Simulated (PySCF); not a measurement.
C3H8Si2 (SMILES C#C[SiH2]C[SiH3])

The calculation's input:

```
{"job": {"kind": "nmr", "xc": "PBE0", "basis": "pcSseg-1"}, "charge": 0, "multiplicity": 1}
C      2.323878     1.794604     0.454737
C      1.798767     0.713334     0.454197
Si     0.983184    -0.947675     0.421495
C     -0.524246    -0.838108    -0.733113
Si    -1.921650     0.310026    -0.154033
H      2.782899     2.741830     0.456808
H      1.960870    -1.921280    -0.090407
H      0.578847    -1.303887     1.787170
H     -0.187655    -0.509618    -1.717515
H     -0.929539    -1.841234    -0.872996
H     -3.024502     0.259264    -1.121113
H     -2.416231    -0.141044     1.149941
H     -1.429009     1.684274    -0.052899
```

Run with:

```sh
OMP_NUM_THREADS=1 python probes_run.py task.json out
```

Geometry: GFN2-xTB.

These are results of PBE0/pcSseg-1, SCF density, gas phase, non-relativistic in PySCF 2.14.0, not measurements.

Question: What can the converged electron density and electron localisation function tell about the bonding?

Answer: C–C (1.20 Å): ρ is about 2.8 e/Å³ halfway; the ELF peaks at about 0.85 between the atoms (a multiple bond).
C–Si (1.85 Å): ρ is about 0.92 e/Å³ halfway; the ELF peaks at about 0.95 between the atoms (a shared electron pair).
C–H (1.05 Å): the density is about 2.1 e/Å³ at the midpoint; the ELF climbs to about 1 towards the hydrogen, as it does in any bond to H: an ordinary covalent bond to hydrogen.
C–Si (1.90 Å): ρ at the midpoint is about 0.9 e/Å³; the ELF peaks at about 0.95 between the atoms: localised, covalent bonding.

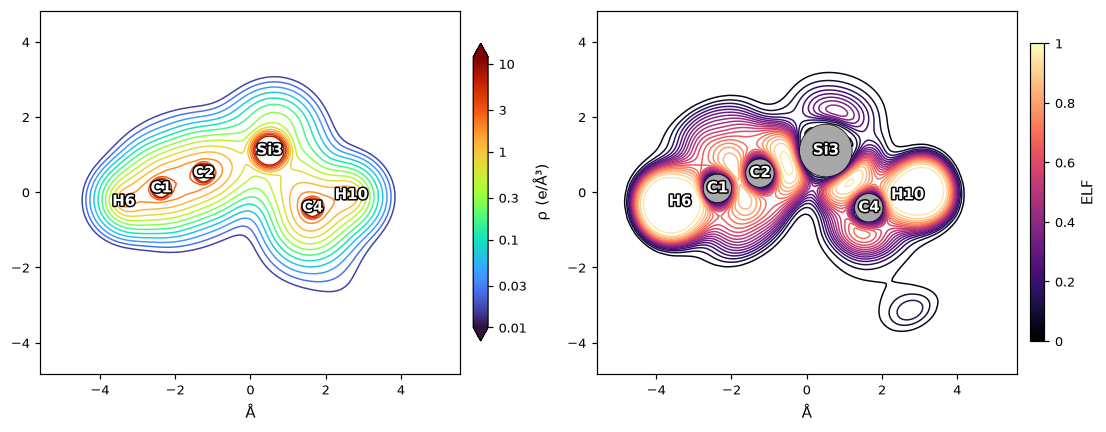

Computed electron density and electron localisation function on the plane of atoms C2, Si3 and C4, in this order. Grey discs cover the atomic cores in the ELF map. 

Time and hardware: the PBE0/pcSseg-1 NMR shielding run behind this (13 atoms in its input) needed 22 s (wall time) on one thread of Intel Xeon Platinum 8488C, with a peak memory of 0.69 GiB. The host was shared with other jobs, which can slow a run.
